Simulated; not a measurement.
# Ta/BP/Ta, plane by plane

A film of BP between Ta on both sides, with empty space beyond the electrodes. The atoms were relaxed with PBE.

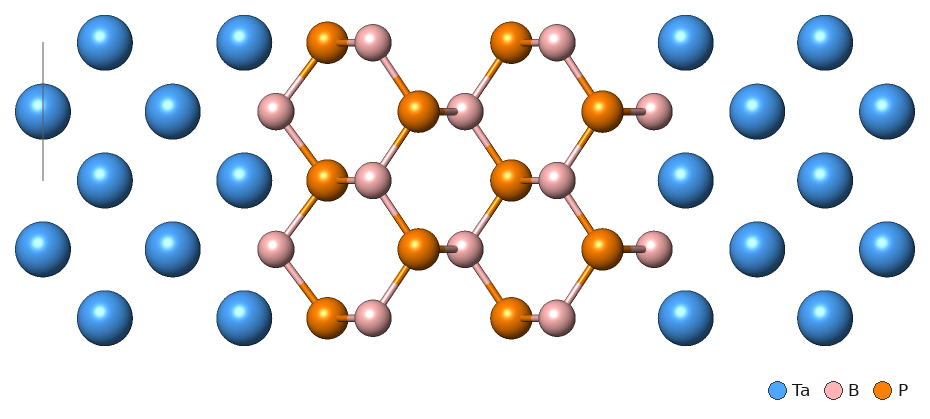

BP has the zinc-blende structure here. Left to right the picture shows four planes of Ta, nine planes that each hold B or P, and four planes of Ta. From its first to its last plane the BP film measures 9.09 Å. On both sides the electrode's nearest plane stands 0.76 Å away. To share one net in the plane, the materials are stretched (+) or compressed (−) along the interface: BP by +2.9 %.

| plane | atoms | distance to the next (Å) |
| --- | --- | --- |
| 1 | 1 Ta | 1.49 |
| 2 | 1 Ta | 1.63 |
| 3 | 1 Ta | 1.72 |
| 4 | 1 Ta | 0.76 |
| 5 | 1 B | 1.24 |
| 6 | 1 P | 1.09 |
| 7 | 1 B | 1.10 |
| 8 | 1 P | 1.11 |
| 9 | 1 B | 1.11 |
| 10 | 1 P | 1.10 |
| 11 | 1 B | 1.09 |
| 12 | 1 P | 1.24 |
| 13 | 1 B | 0.76 |
| 14 | 1 Ta | 1.72 |
| 15 | 1 Ta | 1.63 |
| 16 | 1 Ta | 1.49 |
| 17 | 1 Ta |  |

The run (relaxation of atoms, PBE, Ta8B5P4, 17 atoms, k-mesh 8×8×1, cutoff 420 eV) took 87 s on 4 threads of AMD EPYC 7R32 (Zen 2), shared host.
